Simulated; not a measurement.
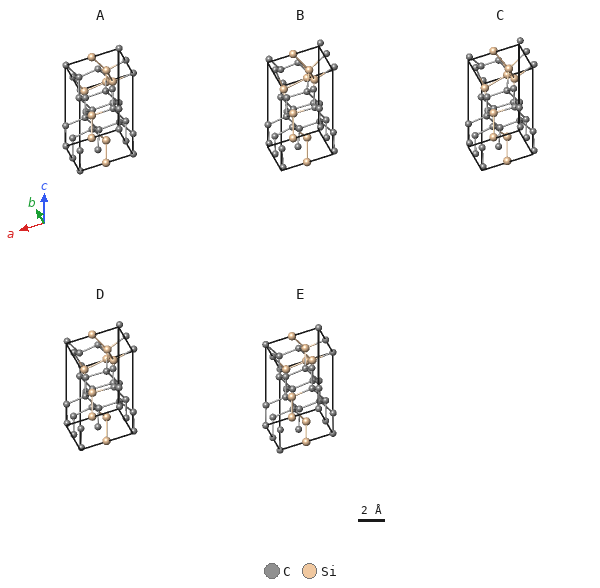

5 geometries from one relaxation of solid Si₅C₁₉ (a generated structure, set up in P1) (coarse preliminary run), in shuffled order. A ball-and-stick model of the cell of the calculation, seen from a free direction.

Case: elements placed on the diamond lattice with like neighbours.

Level of theory: DFT PBE, scalar-relativistic, plane waves, PAW. Settings: plane-wave cutoff 420 eV; k-point mesh 3 × 3 × 2; occupations gaussian; smearing width 0.1 eV; mesh shifted by (0, 0, 0.5); no spin polarisation; cell and atoms relaxed; force threshold 0.04 eV/Å; at most 50 steps.

### Put them in the order of the run, from the start to the converged end.

E, A, D, B, C. They are steps 0, 1, 2, 3, 12, at +720 meV per atom, +269 meV per atom, +79.6 meV per atom, +14.8 meV per atom relative to the last. The atom that moves furthest relative to the cell is a C atom (0.56 Å along +c). Largest moves by element: C 0.56 Å, Si 0.40 Å. The volume changes by −1.5 %, with a = b 5.658 → 5.444 Å (−3.8 %), c 6.930 → 7.370 Å (+6.4 %). Near-neighbour distances that change, for instance: C–C 1.789 → 2.646 Å, Si–Si 2.792 → 3.566 Å, Si–Si 2.819 → 3.566 Å, Si–Si 2.860 → 3.567 Å. Bonds break, among them: C–C (1.79 → 2.65 Å). Among the angles between lasting bonds that change: Si–C–Si 108.7° → 69.7°, C–Si–Si 110.8° → 84.5°, C–Si–Si 109.5° → 84.4°. The space group (tolerance 0.01 Å) goes from P1 (No. 1) to P3m1 (No. 156). The energy falls by 720 meV per atom in 9 accepted moves (12 points after the start). Largest force component: 11 eV/Å at the start, 0.013 eV/Å at the end. The pressure goes from 21.61 to −0.04 GPa. The line search rejected the trial step at point 4 of the run. The SCF was repeated twice at an unchanged geometry on a basis and grid sized afresh for the cell, which shifted the energy by 0.8 meV per atom at most. Cost: 90 s on 4 threads of Intel(R) Xeon(R) Platinum 8259CL CPU @ 2.50GHz (Skylake/Cascade Lake), on a shared host, peak memory 0.67 GiB.

Limits of the set-up: the k-point mesh is coarse for a cell with partly filled bands.
